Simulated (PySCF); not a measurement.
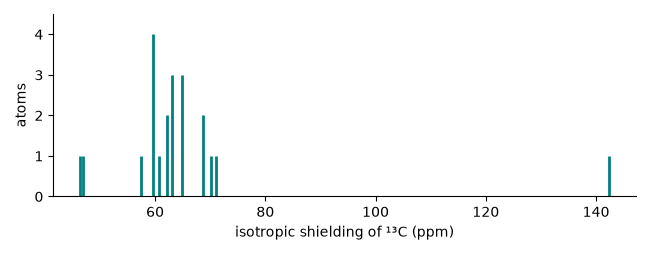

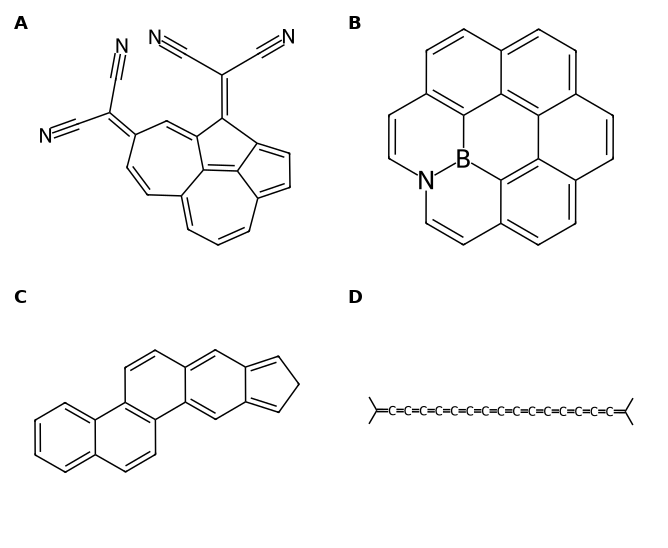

The sticks are computed shieldings of one of the molecules, for one fixed geometry (GFN2-xTB) with near-equal lines merged to their mean. Low shielding means a high chemical shift. Method: GIAO KT3/pcSseg-1 NMR shielding, non-relativistic, gas phase (PySCF 2.14.0).

> Which molecule gives this pattern?

C, `C1=c2cc3ccc4c5ccccc5ccc4c3cc2=CC1`. Its 21 C atoms give lines at 46.3, 47.0, 57.5, 59.5 (4 atoms), 60.6, 62.2 (2 atoms), 63.0 (3 atoms), 64.9 (3 atoms), 68.7 (2 atoms), 70.2, 71.0, 142.4 ppm.

The geometry is semi-empirical. Around B such bond lengths and angles can be off by a tenth of an ångström or more and by several degrees, and values that hang on the shape move with them.

Cost: 4 timed runs behind this (KT3/pcSseg-1 NMR shielding; inputs of 33 to 36 atoms) needed 30 s to 1.7 min of wall time each, on 1 to 2 threads of various Arm Neoverse and Intel Xeon processors. The hosts were shared with other jobs.
